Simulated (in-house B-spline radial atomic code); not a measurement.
The californium ion Cf²⁺; electrons: [Rn] 5f10 (open shells shared over both j by 2j + 1). It is put inside a hard spherical wall of varying radius. Theory: Dirac-Hartree-Fock, average of configuration, Fermi nucleus, hard spherical wall, basis-set limit (computed with an in-house B-spline radial code). Wanted, and plotted below: the outer orbital energies.

The levels rise as the wall closes in: 5f7/2 goes from −24.1 eV at 9.81 bohr to 75.8 eV at 1.6 bohr and passes zero between 2.56 and 2.07 bohr. On compression 5f7/2 drops below 6p3/2 between 2.07 and 1.8 bohr and 5f5/2 drops below 6p3/2 between 2.07 and 1.8 bohr; in each crossing pair the level of higher l rises less. The fastest to rise is 6p3/2 (by 158.5 eV), the slowest 5f5/2 (by 99.4 eV): the wall presses hardest on the most extended orbitals.

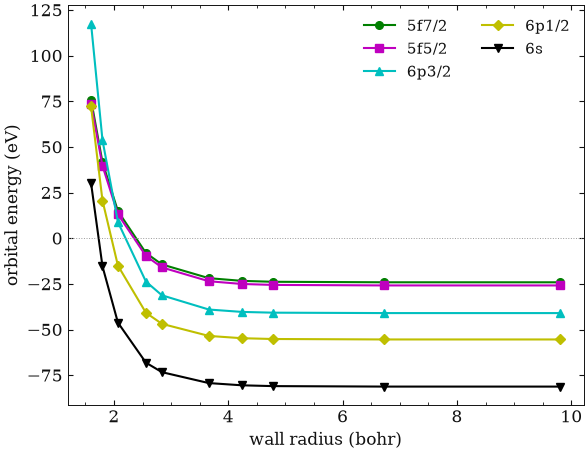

Run times: 10 timed runs behind this needed 0.83 to 1.2 s of wall time each (median 0.95 s), on one thread (processor not recorded).
